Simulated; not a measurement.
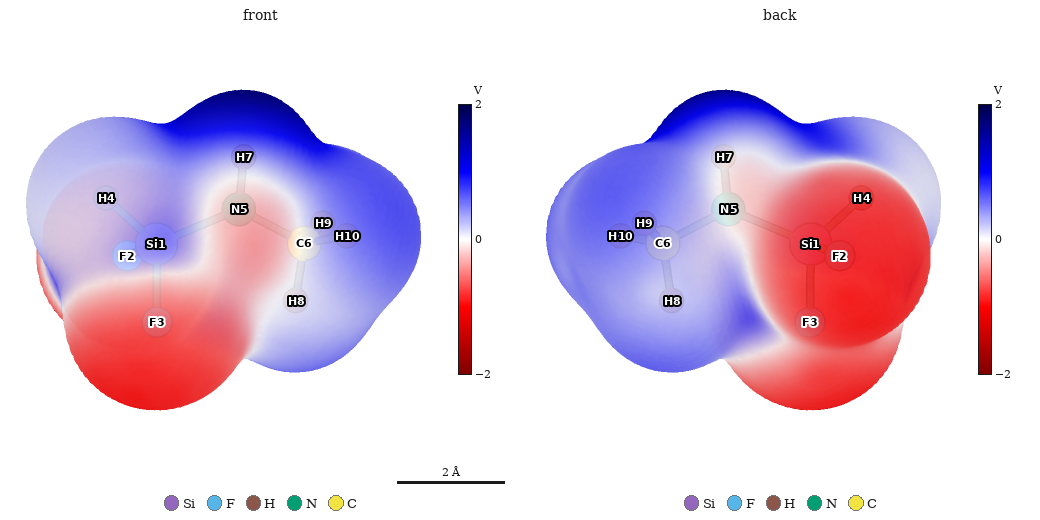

The picture shows: CH5F2NSi. The molecular electrostatic potential painted on the density surface at 0.001 e/bohr³, seen from the front and from behind; the colour scale runs from red (negative) to blue (positive).

The product side of a reaction path; geometry: PBE0-D4/def2-TZVP.

All numbers below come from an electronic-structure code, RKS PBE0-D4/def2-TZVPP.

```xyz
10

Si   -0.4646    0.0354   -1.3103
F    -0.1045   -1.4029   -1.8898
F    -2.0036   -0.0936   -0.9360
H    -0.2577    1.0251   -2.3784
N     0.4131    0.4664    0.0568
C     0.3351   -0.1560    1.3645
H     1.1873    1.0997   -0.0602
H    -0.5821   -0.7431    1.4366
H     1.1772   -0.8279    1.5606
H     0.2998    0.5970    2.1564
```

Which sites attract a positive test charge, and which a negative one?

Answer. A positive charge is drawn to the negative regions and a negative charge to the positive ones. The most negative region (about −0.9 V, or −21 kcal/mol for a unit charge) lies over F2 and F3, the most positive (about +1.7 V, or +39 kcal/mol for a unit charge) over H7.

Cost: the PBE0-D4/def2-TZVPP run behind this (10 atoms in its input) took 4.7 s of wall time on 4 threads of Intel Xeon at 2.5 GHz. Launch command: `dft run in.yaml --threads 4 --pin off --events-out ev --progress --plain --max-ram 9574MiB`. The host was shared, and the program was a development build.
